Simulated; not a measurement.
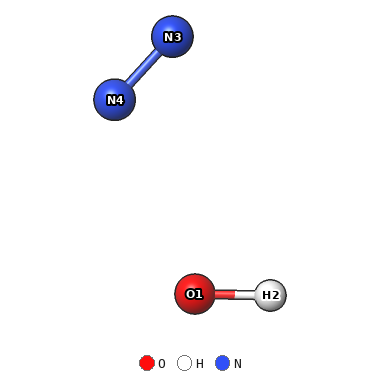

The system is the pair HO···N₂, charge −1; the picture shows the reference structure. The turn is about an axis along (0.94, 0.34, −0.02) in the frame of the relaxed pair, normal to the line between the partners. First axis: distance N4···O1. Second axis: turn of O1, H2 about N4. The grid has 15 × 15 points. Points are written as (first, second). Energies are in kcal/mol, from the lowest grid point. Theory: RKS PBE0-D4/def2-TZVPD.

Its coordinates:

```
atom    x (Å)    y (Å)    z (Å)
   O   0.1163  -0.4093  -1.3766
   H  -0.1990   0.4287  -1.7334
   N  -0.1210   0.4503   1.8024
   N   0.2037  -0.4699   1.3075
```

Range: distance N4···O1 from 2.256 to 3.656 Å; turn of O1, H2 about N4 from −90.0 to 90.0°.

Question: Predict the map.

Answer: The lowest grid point is at (3.255 Å, 64.3°). A higher local minimum lies near (2.684 Å, 0.0°) (0.5 kcal/mol above the lowest at that grid point). The highest grid point, (2.256 Å, 90.0°), lies 74.3 kcal/mol above the lowest. On the interpolated surface the easiest way out of the lowest well to the well at (2.684 Å, 0.0°) passes a barrier of about 1.3 kcal/mol, counted from the interpolated bottom of the well.

```
turn of O1, H2 about N4 ↓, distance N4···O1 →  2.256  2.291  2.348  2.418  2.499  2.588  2.684  2.787  2.896  3.011  3.131  3.255  3.385  3.518  3.656
                                         90.0   74.3   69.9   63.6   56.3   48.2   39.8   31.7   24.4   18.3   13.4    9.8    7.3    5.6    4.5    3.8
                                         77.1   38.6   34.8   29.4   23.7   18.2   13.5    9.6    6.6    4.4    2.9    1.9    1.4    1.2    1.2    1.4
                                         64.3   25.5   22.3   17.8   13.3    9.3    6.1    3.7    2.0    0.9    0.3    0.0    0.0    0.2    0.4    0.7
                                         51.4   21.7   19.0   15.3   11.5    8.3    5.6    3.7    2.2    1.3    0.8    0.5    0.5    0.6    0.8    1.0
                                         38.6   17.3   15.3   12.5    9.7    7.3    5.3    3.7    2.6    1.8    1.4    1.1    1.1    1.1    1.3    1.4
                                         25.7   10.2    9.0    7.4    5.9    4.5    3.3    2.5    1.9    1.5    1.3    1.2    1.2    1.4    1.5    1.7
                                         12.9    4.7    4.1    3.3    2.5    1.8    1.4    1.0    0.9    0.9    0.9    1.0    1.2    1.4    1.6    1.9
                                          0.0    2.4    2.1    1.5    1.1    0.8    0.6    0.5    0.6    0.7    0.9    1.1    1.4    1.6    1.9    2.1
                                        −12.9    3.1    2.7    2.1    1.6    1.3    1.1    1.0    1.1    1.2    1.4    1.6    1.8    2.0    2.3    2.5
                                        −25.7    5.8    5.2    4.4    3.6    3.0    2.6    2.3    2.2    2.2    2.2    2.3    2.5    2.6    2.8    3.0
                                        −38.6    9.6    8.7    7.5    6.4    5.4    4.6    4.0    3.6    3.4    3.3    3.2    3.2    3.3    3.4    3.5
                                        −51.4   13.3   12.2   10.6    9.0    7.6    6.5    5.6    5.0    4.5    4.2    4.0    3.9    3.9    3.9    3.9
                                        −64.3   15.7   14.4   12.5   10.7    9.0    7.7    6.6    5.8    5.2    4.8    4.5    4.3    4.2    4.1    4.1
                                        −77.1   15.5   14.2   12.4   10.6    8.9    7.6    6.5    5.7    5.1    4.7    4.4    4.2    4.1    4.1    4.0
                                        −90.0   12.7   11.6   10.1    8.6    7.3    6.2    5.4    4.7    4.3    4.0    3.8    3.7    3.7    3.7    3.7
```

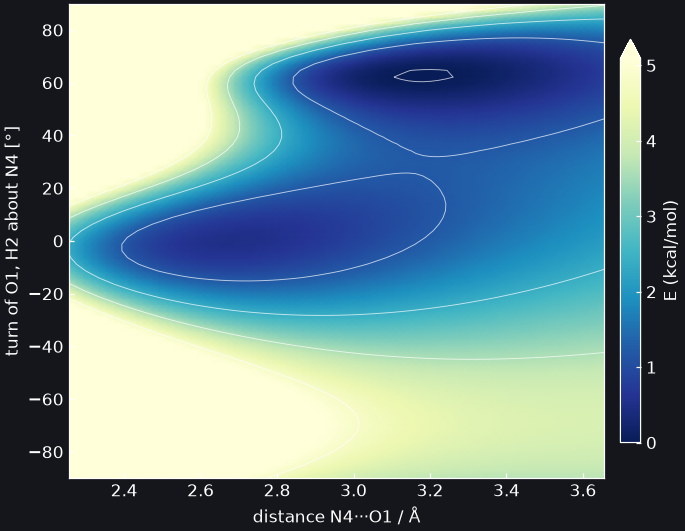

The picture shows a smooth colour map with a few white contour lines, one colour for all values above the top of the scale. Between grid points the surface is interpolated.

Time for the 225 points that were run: 9.1 min on 1 thread of Arm Neoverse V1, with other jobs on the host.
